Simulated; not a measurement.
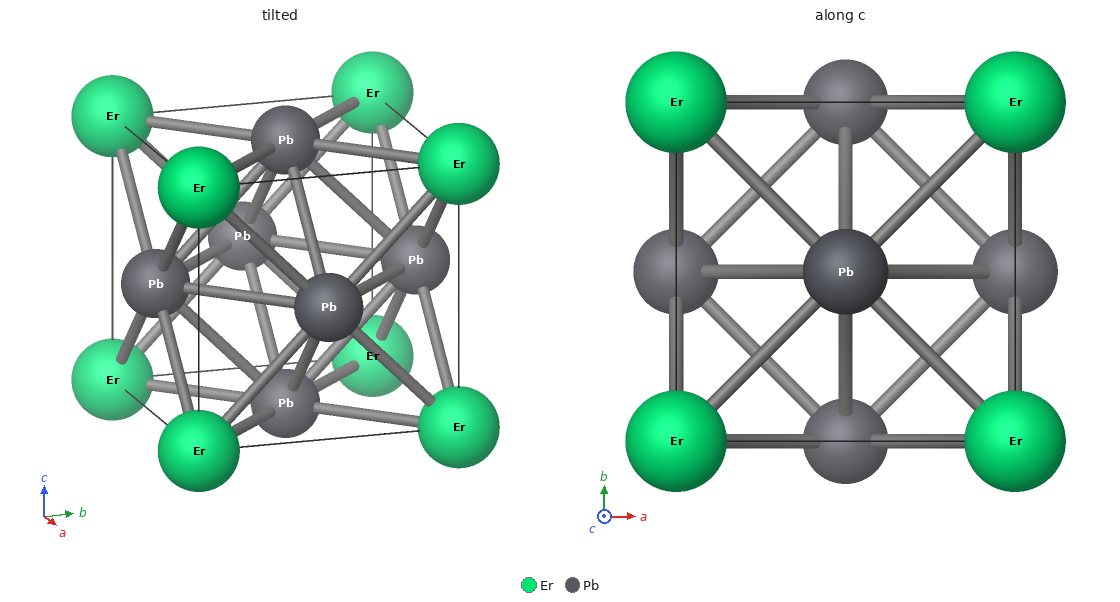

Ball-and-stick drawing of the structure, looking slightly off an axis and along the c axis. The conventional unit cell is outlined; an atom on or near a face, edge or corner is repeated at each equivalent position.

Connected in the drawing: Er–Pb up to 3.76 Å, Pb–Pb up to 3.56 Å (cut-off distances).

Find the formula by counting the atoms in the cell.

ErPb₃. The cell holds 1 Er, 3 Pb, counting shared atoms by their share.

What lattice type does the structure have?

Primitive cubic.

Name the structure type.

Cu₃Au (L1₂) type.

The structure was taken from a structure type known for this compound. The cell was then strained or its atoms displaced on purpose. The program was used for an electronic-structure calculation on it.

The PBEsol single point behind this (4 atoms in its input) needed 21 s of wall time on 4 threads (processor not recorded). The program was a development build.
